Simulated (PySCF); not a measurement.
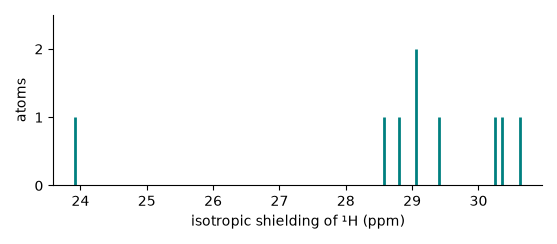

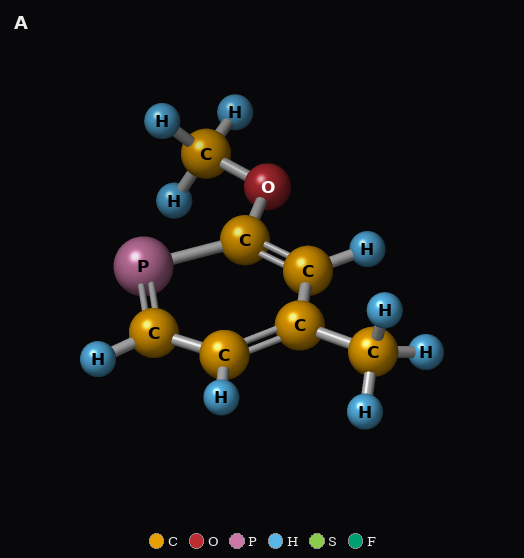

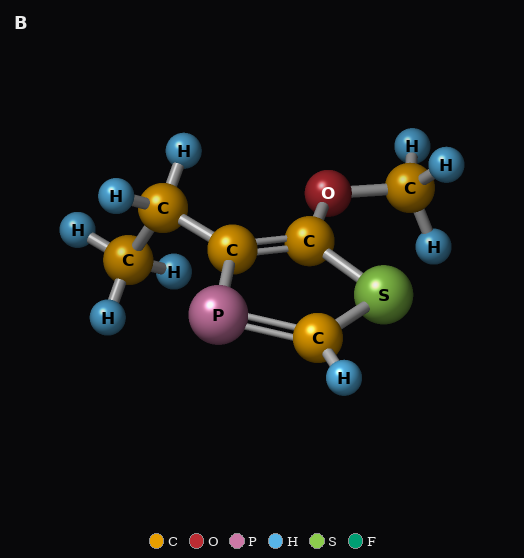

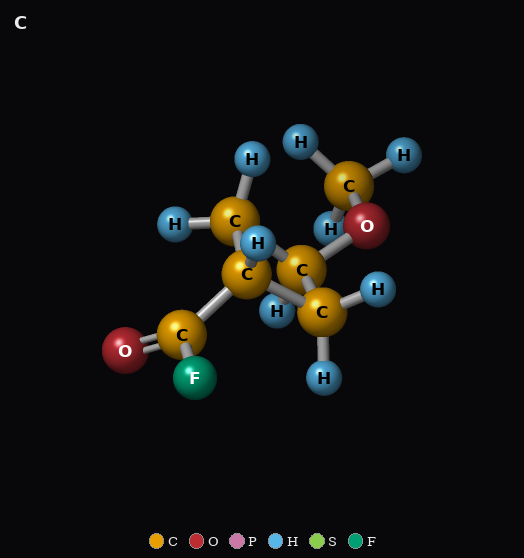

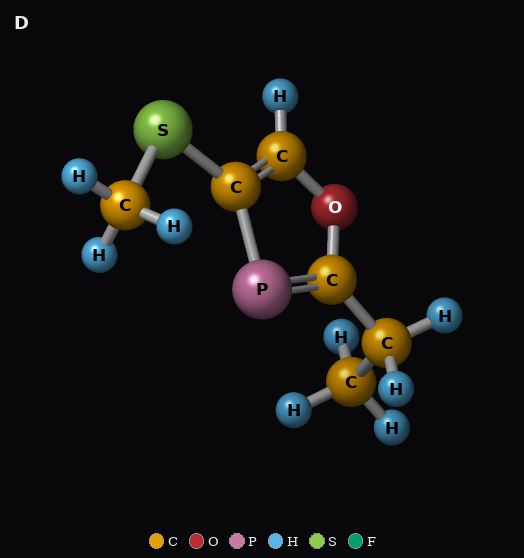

The sticks are computed shieldings of one of the molecules, for one fixed geometry (GFN2-xTB) with near-equal lines merged to their mean. Low shielding means a high chemical shift. Method: GIAO PBE0/pcSseg-1 NMR shielding, non-relativistic, gas phase (PySCF 2.14.0).

**Match the spectrum to a structure.**

D, `CCc1occ(SC)p1`. Its 9 H atoms give lines at 23.92, 28.58, 28.80, 29.06 (2 atoms), 29.40, 30.25, 30.35, 30.63 ppm.

The geometry is semi-empirical. Around P such bond lengths and angles can be off by a tenth of an ångström or more and by several degrees, and values that hang on the shape move with them.

Cost: 4 timed runs behind this (PBE0/pcSseg-1 NMR shielding; inputs of 18 atoms) took 99 s to 2.5 min of wall time each, on one thread (processor not recorded).
